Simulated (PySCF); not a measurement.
```xyz
11
charge 0, multiplicity 1
C    -2.1318    0.3525    0.2669
S    -1.2364   -1.1045    0.8917
C     0.3546   -0.6600    0.4047
N     0.9240    0.5129    0.4558
C     2.1629    0.2517   -0.0415
Cl    3.3543    1.4144   -0.1894
N     2.3434   -0.9971   -0.3802
O     1.1623   -1.6034   -0.0912
H    -3.1560    0.2542    0.6098
H    -1.6754    1.2575    0.6500
H    -2.0965    0.3244   -0.8178
```

Geometry: an image of a reaction path computed with GFN2-xTB, not a minimum.

Work out the structure from the coordinates.

Formula C3H3ClN2OS. As SMILES it reads `CSc1nc(Cl)no1`. Independent rings (smallest set): 1 of 5 members, 1 of them aromatic. Among its groups: thioether, C–Cl bond. Coordination: 1 C tetrahedral; 1 S bent; 2 C trigonal planar; 2 N bent; 1 O bent.

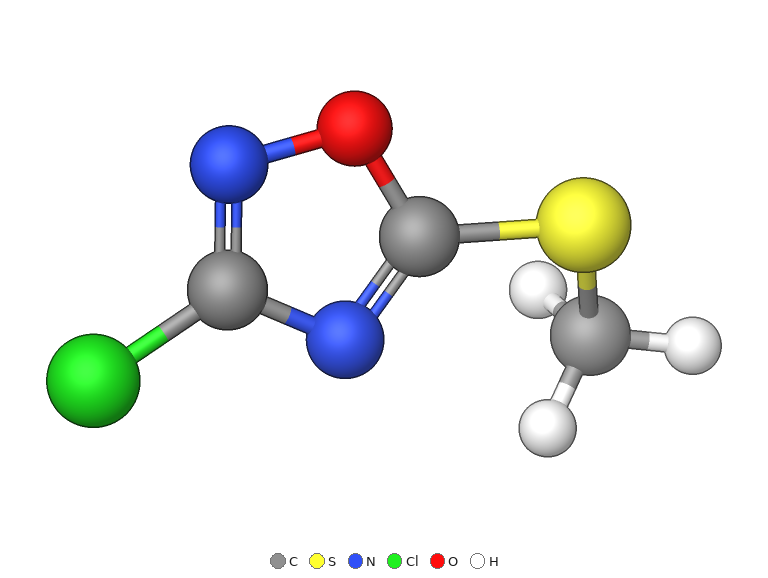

Run time: the PBE0/pcSseg-1 NMR shielding run behind this (11 atoms in its input) took 17 s of wall time on one thread of Intel Xeon Platinum 8488C, with a peak memory of 0.87 GiB. The host was shared with other jobs.
